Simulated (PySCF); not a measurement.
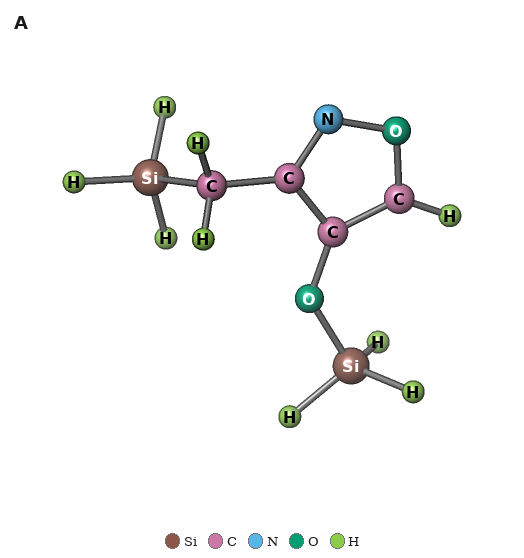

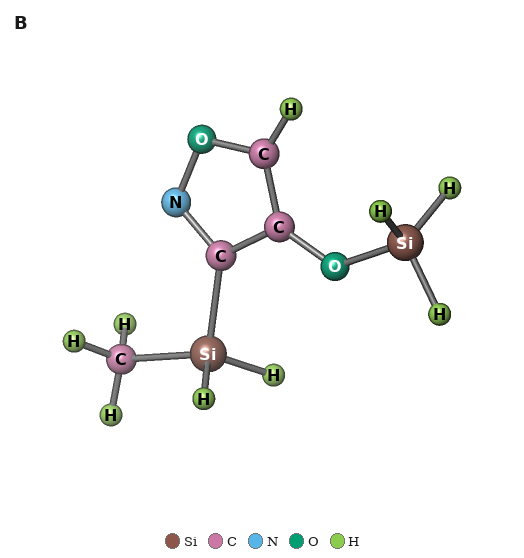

2 stationary structures of one formula. Geometries: GFN2-xTB. Electronic energies: PBE0/pcSseg-1 (PySCF 2.14.0), without zero-point energy. No frequency run is at hand to confirm each as a minimum. Each is one conformer, not always the lowest.

### How are they related?

They are constitutional isomers of C4H9NO2Si2: A `[SiH3]Cc1nocc1O[SiH3]`, B `C[SiH2]c1nocc1O[SiH3]`.

### Which structure is the most stable?

B is lowest; A lies 32.1 kJ/mol above it.

The geometry is semi-empirical. Around Si such bond lengths and angles can be off by a tenth of an ångström or more and by several degrees, and values that hang on the shape move with them.

Run times: of two timed runs behind this (PBE0/pcSseg-1 NMR shielding; inputs of 18 atoms), the shorter needed 77 s of wall time and the longer 79 s, on one thread of Arm Neoverse N1. The hosts were shared with other jobs, which can slow a run.
